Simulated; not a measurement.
```cif
data_structure
_symmetry_space_group_name_H-M 'P 1'
_symmetry_Int_Tables_number 1
_cell_length_a 2.4791
_cell_length_b 4.3148
_cell_length_c 6.3323
_cell_angle_alpha 106.775
_cell_angle_beta 92.950
_cell_angle_gamma 106.688
_cell_volume 61.45
loop_
_atom_site_label
_atom_site_type_symbol
_atom_site_fract_x
_atom_site_fract_y
_atom_site_fract_z
_atom_site_occupancy
Li1 Li 0.50000 0.50000 0.50000 1
B1 B 0.27780 0.02679 0.61094 1
B2 B 0.72220 0.97321 0.38906 1
H1 H 0.56625 0.69954 0.24364 1
H2 H 0.43375 0.30046 0.75636 1
H3 H 0.81981 0.19302 0.29666 1
H4 H 0.18019 0.80698 0.70334 1
```

Space group P-1; a structure generated by program, which may or may not match a known phase; changed on purpose from its base cell (the structure that the rattled cell fell into); computed without spin polarisation.

These are results of DFT PBE, scalar-relativistic, plane waves, PAW, not measurements.

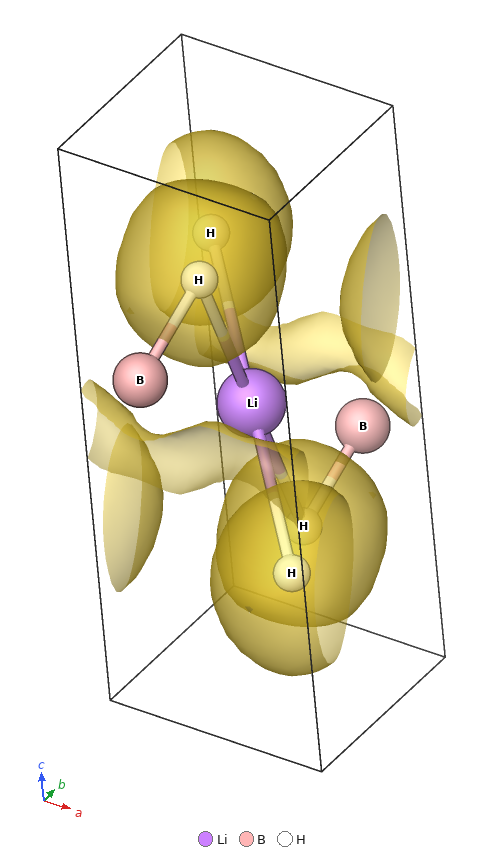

LiB₂H₄. Isosurface of the electron localisation function at 0.75 (yellow), seen slightly off an axis. Only the valence region is drawn (cores and ρ < 0.01 e/Å³ removed). Sticks mark near contacts.

In a PAW calculation such maps are meaningful between the atoms, not at the nuclei.

Describe the localisation domains.

Answer. The ELF exceeds this value in four regions around hydrogen nuclei and channels that run through the cell in one direction, counted in one cell of 7 atoms. Any copies at cell faces, edges or corners count once.

Values along some short contacts:
B–H (1.21 Å): the ELF is about 1 at the midpoint (a covalent bond by its length). B–B (1.83 Å): the ELF peaks at about 0.90 between the atoms.

Run time: the PBE cell relaxation behind this (7 atoms in its input) took 5.4 min (wall time) on one thread of Arm Neoverse V1, with a peak memory of 0.71 GiB. Command: `dft run input.yaml --threads 1 --pin off --max-ram 2048MiB --backend cpu --events-out ev --progress --plain --runs-dir out`. The host was shared, so the time is rough. The program was a development build.
